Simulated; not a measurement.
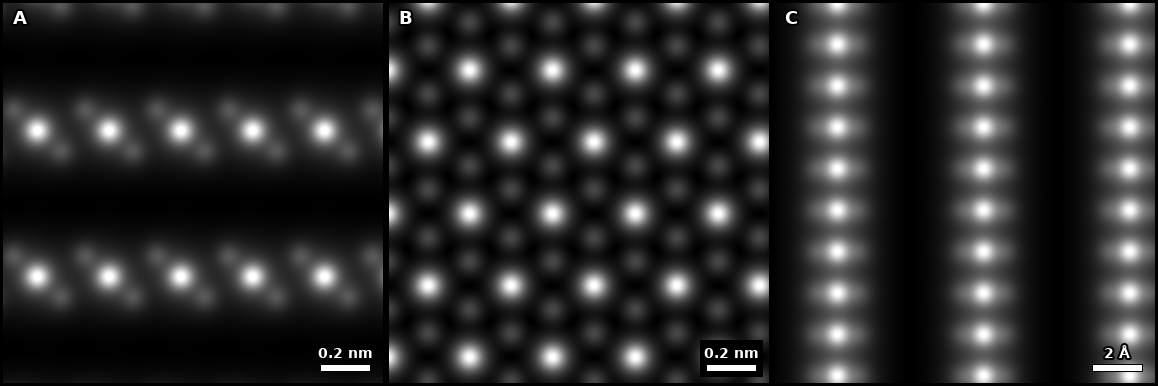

Three views of CmN$_{2}$ (P-3m1, No. 164) along different zone axes. Simulated as the projected potential of neutral atoms (B = 0.8 Å²) blurred by a 0.50 Å probe, the thin-sample limit of integrated differential phase contrast. The display is stretched by a gamma of 0.65; percentages refer to the linear signal. Atomic positions: the end point of a relaxation at fixed volume with the program, DFT PBE, scalar-relativistic, plane waves, PAW; the starting structure was generated, so it need not be a known form of this composition.

Space group P-3m1 (No. 164). a = 3.496 Å, b = 3.496 Å, c = 6.165 Å, α = 90.00°, β = 90.00°, γ = 120.00°
```
atom  site  symmetry       x       y       z
  Cm    1a      -3m.  0.0000  0.0000  0.0000
   N    2d       3m.  0.3333  0.6667  0.1404
```

> Match the panels to the zone axes [001], [100] and [210].

A is [100]: projected cell 3.03 × 6.16 Å, 90°, plane group p2. B is [001]: projected cell 3.50 × 3.50 Å, 120°, plane group p6mm. C is [210]: projected cell 1.75 × 6.16 Å, 90°, plane group p2mm.

The PBE fixed-volume relaxation behind this (3 atoms in its input) took 89 s of wall time on 2 threads (processor not recorded). The program was a development build.
